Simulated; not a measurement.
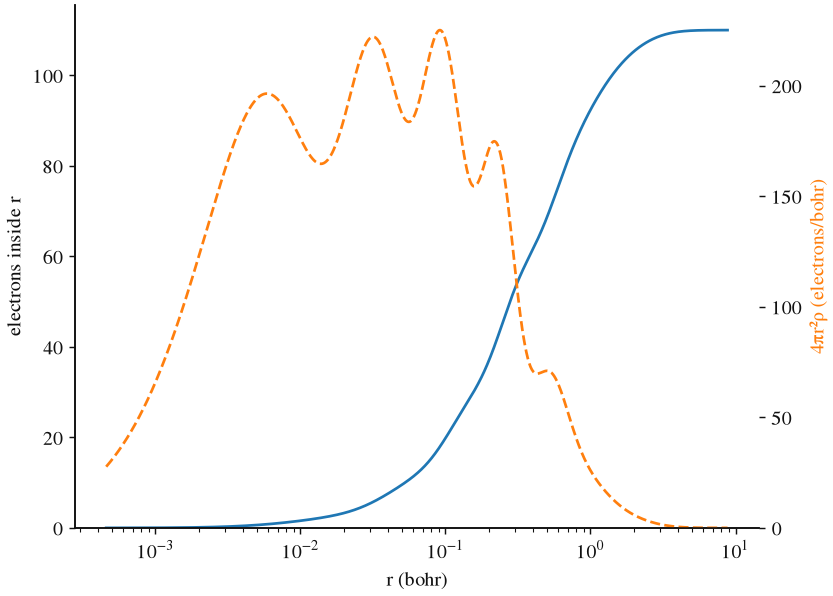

A free Ds atom; electrons: [Rn] 5f14 6d9 7s1 (6d3/2: 4, 6d5/2: 5). The calculation used the in-house radial solver at this level: Dirac Kohn-Sham, exchange-only B88, spin-unpolarised, spherical densities, finite nucleus.

The plot shows the number of electrons inside radius r (solid) and the radial density 4πr²ρ (dashed).

> What does the plot show?

The count levels off at 110 electrons. Half of them lie within 0.320 bohr, 90 % within 1.34 bohr and 99 % within 3.16 bohr. The radial density has minima at 0.0138, 0.0557, 0.158 and 0.428 bohr, where the count stands at 2.2, 10.6, 30.2 and 63.5; these part the shells that the density resolves.

The run behind this took 0.27 s on one thread (processor not recorded).
